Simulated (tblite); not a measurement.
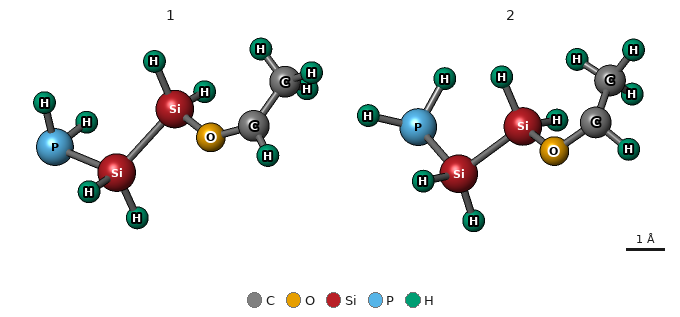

Two geometries of C₂H₁₀OPSi₂ (multiplicity 2), drawn at one scale. One is the start of a relaxation, the other its converged end. A ball-and-stick model, seen at a tilt.

These are results of GFN2-xTB geometry optimisation, gas phase in tblite 0.8.0, not measurements. 

### Which of the two is the end point?

Structure 1 is the relaxed one. After 127 geometry steps the energy has fallen by 150.3 kJ/mol. The largest move after the best rigid fit is that of an H atom, 1.38 Å. By element the largest moves are H 1.38 Å, P 0.82 Å, O 0.65 Å, Si 0.58 Å, C 0.46 Å. Among the contacts that change: C–Si 2.730 → 3.290 Å, Si–Si 2.215 → 2.308 Å, H–P 1.469 → 1.381 Å, O–Si 1.695 → 1.626 Å. Bond angles that change, for instance: C–O–Si 114.8° → 135.4°, H–P–H 107.1° → 92.0°, Si–P–H 109.7° → 95.6°. Cost: 0.81 s on 1 thread of Arm Neoverse V2 (shared host).
